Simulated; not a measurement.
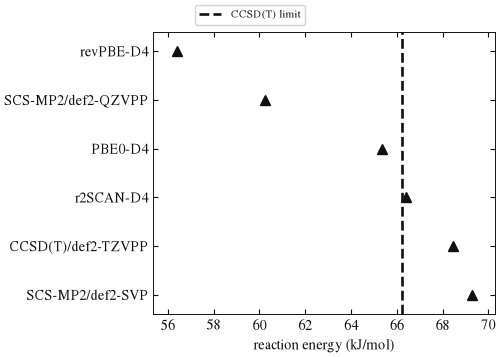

Electronic reaction energy of C₆H₅BF₂ (FB(F)c1ccccc1) + H₂S (S) → C₆H₆S (Sc1ccccc1) + BHF₂ (FBF) (SMILES in brackets) at several levels (functionals in def2-TZVPP unless a basis is named), isolated molecules at PBE0-D4 triple-zeta geometries, minima by their frequencies, no zero-point or thermal terms. The line is frozen-core CCSD(T) at the basis limit (MP2 extrapolated from triple and quadruple zeta, plus CCSD(T) less MP2 in a smaller set). The distance of SCS-MP2/def2-QZVPP, CCSD(T)/def2-TZVPP and SCS-MP2/def2-SVP to the limit includes basis error.

What do zero-point energy and temperature add?

Zero-point change 3.5 kJ/mol; at 298.15 K and 1 bar the CCSD(T) limit plus thermal terms gives an enthalpy of reaction of 67.8 and a free energy of 62.5 kJ/mol (harmonic PBE0-D4 modes, ideal gas).

What range do the values span, the line included?

From 56.4 kJ/mol (revPBE-D4) to 69.3 kJ/mol (SCS-MP2/def2-SVP).

Note: one conformer of each flexible molecule.
